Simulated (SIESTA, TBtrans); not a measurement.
# Green-function transport: 3 layers of MgO(001) between ordered FeCo, Co at both faces (100) leads (relaxed at zero bias, lead layers held), part 2 of 4

Aim: how much does the transmission of 3 layers of MgO(001) between ordered FeCo, Co at both faces (100) leads (relaxed at zero bias, lead layers held) hang on the level of theory, and what does each level cost? The current runs along the third cell vector; the first and last atoms are layers of the leads.

SIESTA 5.4.2 and TBtrans 5.4.2; PBE, numerical atomic orbitals (DZP), PseudoDojo norm-conserving files converted to PSML; other levels are named step by step (the session's first sound run).

So far. Step 2 (Relaxing the channel): The path lists 7 of the run's 8 geometries; the energy of the last one is missing from the table. From the first geometry to the last the energy changes by -0.364 eV.

### Step 3. The electrode

This step: PBE, numerical atomic orbitals (DZP), PseudoDojo norm-conserving files converted to PSML; periodic bulk run (SIESTA 5.4.2).

System of this step: principal layer of the lead. The cell holds 6 atoms: 3 Fe and 3 Co. Cell: a = 2.857 Å, b = 2.857 Å, c = 8.571 Å, α = 90.0°, β = 90.0°, γ = 90.0°. The structure's axis is c.

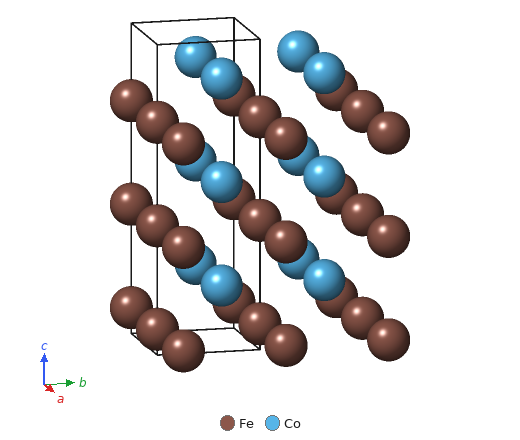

The cell of this step (iron brown, cobalt blue). 2×2×1 cells are drawn. Some periodic images of atoms are drawn too.

The half-infinite leads enter through self-energies, which come from the Hamiltonian of one bulk principal layer. This run also gives the lead's Fermi level, to which the junction is matched.

Contents of ELEC.fdf:

```
SystemLabel ELEC
NumberOfAtoms 6
NumberOfSpecies 4
%block ChemicalSpeciesLabel
  1 26 Fe
  2 27 Co
  3 8 O
  4 12 Mg
%endblock ChemicalSpeciesLabel
LatticeConstant 1.0 Ang
%block LatticeVectors
  2.857000 0.000000 0.000000
  0.000000 2.857000 0.000000
  0.000000 0.000000 8.571000
%endblock LatticeVectors
AtomicCoordinatesFormat Ang
%block AtomicCoordinatesAndAtomicSpecies
  0.000000 0.000000 0.714250 1
  1.428500 1.428500 2.142750 2
  0.000000 0.000000 3.571250 1
  1.428500 1.428500 4.999750 2
  0.000000 0.000000 6.428250 1
  1.428500 1.428500 7.856750 2
%endblock AtomicCoordinatesAndAtomicSpecies
%block DM.InitSpin
  1 2.60
  2 1.80
  3 2.60
  4 1.80
  5 2.60
  6 1.80
%endblock DM.InitSpin
XC.Functional GGA
XC.Authors PBE
PAO.BasisSize DZP
PAO.EnergyShift 0.01 Ry
PAO.SplitNorm 0.15
Mesh.Cutoff 300 Ry
ElectronicTemperature 300 K
Spin polarized
MaxSCFIterations 200
SCF.MustConverge true
SCF.DM.Tolerance 0.0001
SCF.H.Tolerance 0.001 eV
SCF.Mixer.Method Pulay
SCF.Mixer.Weight 0.05
SCF.Mixer.History 10
WriteMullikenPop 1
%block kgrid.MonkhorstPack
  10 0 0 0.0
  0 10 0 0.0
  0 0 12 0.0
%endblock kgrid.MonkhorstPack
Diag.ParallelOverK true
TS.HS.Save true
TS.DE.Save true
```

Started as:

```
$ OMP_NUM_THREADS=1 mpirun -n 4 siesta ELEC.fdf > periodic.lead.out
```

Output:

```text
[set-up: chosen lines alone; mixer, timer, moment and ruler lines and repeats of a warning are left out throughout]
                           *  WELCOME TO SIESTA  *
reinit: Reading from file ELEC.fdf
reinit: System Label: ELEC
Semicore shell(s) with  8 electrons included in the valence for Fe
Semicore shell(s) with  8 electrons included in the valence for Co
Semicore shell(s) with  8 electrons included in the valence for Mg
%block PAO.Basis                 # Define Basis set
# WARNING: This information might be incomplete!
Fe                    5                    # Species label, number of l-shells
 n=3   0   1                         # n, l, Nzeta
   2.379
   1.000
 n=4   0   2                         # n, l, Nzeta
   6.575      4.796
   1.000      1.000
 n=3   1   1                         # n, l, Nzeta
   2.635
   1.000
 n=4   1   1                         # n, l, Nzeta
   6.575
   1.000
 n=3   2   2                         # n, l, Nzeta
   4.098      2.575
   1.000      1.000
Co                    5                    # Species label, number of l-shells
 n=3   0   1                         # n, l, Nzeta
   2.290
   1.000
 n=4   0   2                         # n, l, Nzeta
   6.393      4.640
   1.000      1.000
 n=3   1   1                         # n, l, Nzeta
   2.537
   1.000
 n=4   1   1                         # n, l, Nzeta
   6.393
   1.000
 n=3   2   2                         # n, l, Nzeta
   3.921      2.439
   1.000      1.000
O                     2                    # Species label, number of l-shells
 n=2   0   2                         # n, l, Nzeta
   3.532      2.299
   1.000      1.000
 n=2   1   2 P   1                   # n, l, Nzeta, Polarization, NzetaPol
   4.300      2.782
   1.000      1.000
Mg                    4                    # Species label, number of l-shells
 n=2   0   1                         # n, l, Nzeta
   2.332
   1.000
 n=3   0   2                         # n, l, Nzeta
   7.124      5.248
   1.000      1.000
 n=2   1   1                         # n, l, Nzeta
   2.593
   1.000
 n=3   1   1                         # n, l, Nzeta
   7.124
   1.000
%endblock PAO.Basis
siesta: System type = bulk
initatomlists: Number of atoms, orbitals, and projectors:      6   114   108
redata: Spin configuration                          = collinear
redata: Mesh Cutoff                                 =   300.0000 Ry
redata: Max. number of SCF Iter                     =      200
Total number of electrons:    99.000000
siesta: k-grid: Number of k-points = 660
Attempting to read DM from file... Failed...
InitMesh: MESH = 30 x 30 x 90 = 81000
InitMesh: Mesh cutoff (required, used) =   300.000   304.736 Ry
[...]
iscf     Eharris(eV)        E_KS(eV)     FreeEng(eV)     dDmax    Ef(eV) dHmax(eV)
   scf:    1   -22648.617837   -22699.162567   -22699.171494  0.624144 -1.592092 15.077845
   scf:    2   -22710.876692   -22705.548266   -22705.557175  0.075113 -1.923840 10.775844
   scf:    3   -22721.283929   -22714.479310   -22714.488351  0.166903 -2.760389  7.239078
   scf:    4   -22720.404790   -22719.046419   -22719.055887  0.176059 -3.902819  0.433648
   scf:    5   -22719.002016   -22719.048084   -22719.057400  0.015869 -3.839229  0.818170
   scf:    6   -22719.214407   -22719.144905   -22719.153387  0.055373 -3.778981  0.276271
   scf:    7   -22719.153222   -22719.151033   -22719.159501  0.002804 -3.784052  0.080450
   scf:    8   -22719.129988   -22719.144880   -22719.153116  0.007463 -3.772074  0.305983
   scf:    9   -22719.145404   -22719.152385   -22719.160588  0.004854 -3.786022  0.110409
   scf:   10   -22719.153694   -22719.153527   -22719.161760  0.001749 -3.782825  0.006376
   scf:   11   -22719.153727   -22719.153617   -22719.161791  0.001178 -3.779878  0.005280
   scf:   12   -22719.153602   -22719.153612   -22719.161794  0.000246 -3.779827  0.004462
   scf:   13   -22719.153617   -22719.153614   -22719.161793  0.000091 -3.779852  0.004692
   scf:   14   -22719.153615   -22719.153615   -22719.161795  0.000041 -3.780135  0.001103
   scf:   15   -22719.153617   -22719.153616   -22719.161795  0.000021 -3.780087  0.000257
SCF Convergence by DM+H criterion
max |DM_out - DM_in|         :     0.0000207863
max |H_out - H_in|      (eV) :     0.0002569669
SCF cycle converged after 15 iterations
[...]
siesta: E_KS(eV) =           -22719.1536
[...]
Max    0.000000    constrained
[...]
siesta: Final energy (eV):
siesta:  Band Struct. =   -3644.181239
siesta:       Kinetic =   10247.347699
siesta:       Hartree =    5730.876876
siesta:         Edftu =       0.000000
siesta:       Eso     =       0.000000
siesta:    Ext. field =       0.000000
siesta:         Exch. =   -3558.206459
siesta:         Corr. =    -183.475103
siesta:     Bulk bias =       0.000000
siesta:   Exch.-corr. =   -3741.681561
siesta:  Ion-electron =  -22177.982035
siesta:       Ion-ion =  -12777.714595
siesta:       Ekinion =       0.000000
siesta: D3 dispersion =       0.000000
siesta:         Total =  -22719.153616
siesta:         Fermi =      -3.780087
[...]
WARNING: BASIS_ENTHALPY and BASIS_HARRIS_ENTHALPY files are deprecated. They will be removed in future releases.
[...]
Mulliken Atomic Populations:
Atom #   charge [q] valence [e]      Sz [e]  Species
     1     0.008506   15.991494    2.919109  Fe
     2    -0.008506   17.008506    1.734920  Co
     3     0.008506   15.991494    2.919109  Fe
     4    -0.008506   17.008506    1.734920  Co
     5     0.008506   15.991494    2.919109  Fe
     6    -0.008506   17.008506    1.734920  Co
-------------------------------------------
 Total     0.000000               13.962087
[...]
Job completed
Job completed
```

Elapsed: 56 s, on 4 MPI ranks of Arm Neoverse V2, shared host; peak memory 0.82 GiB.

Numbers from this step:

| Property | Result |
| --- | --- |
| free energy | -22719.1618 eV |
| Fermi energy | -3.780 eV |
| orbitals | 114 |
| largest coupling past the next principal layer | 0 eV |

Mulliken moment by atom:

```tsv
atom	Mulliken moment (μB)
Fe1	2.92
Co2	1.74
Fe3	2.92
Co4	1.74
Fe5	2.92
Co6	1.74
```

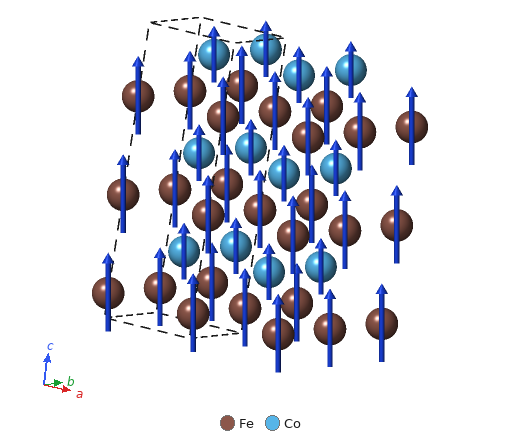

Mulliken moment as arrows, the longest 2.92 μB. Up and down stand for the sign. Arrows give size and sign along the axis of quantisation, drawn up and down the page. 2×2×1 cells are drawn. Some periodic images of atoms are drawn too.

SIESTA lists orbital radii in bohr. The longest on the lead's atoms, 6.58 bohr, is 3.48 Å, so two such orbitals overlap up to 6.96 Å; the nearest atoms of layers two apart are 10.20 Å apart. The projectors of the pseudopotentials let the Hamiltonian reach a little farther than the overlap.

The open system couples each principal layer to its neighbours alone. The stored Hamiltonian has no element past the next layer.

[end of part 2 of 4]

[Logs are printed without paths, hosts, clocks, repeated set-up lines and the standing remarks that a program may print on its own settings, such as how far it seeks lower states.]

[Hosts, paths, dates, database ids (printed as entryN), source tags and the programs' standing remarks are cut or masked in the printed files.]

[The hand estimate by Mott's formula is printed only where it lies within 25 % of the full integral.]
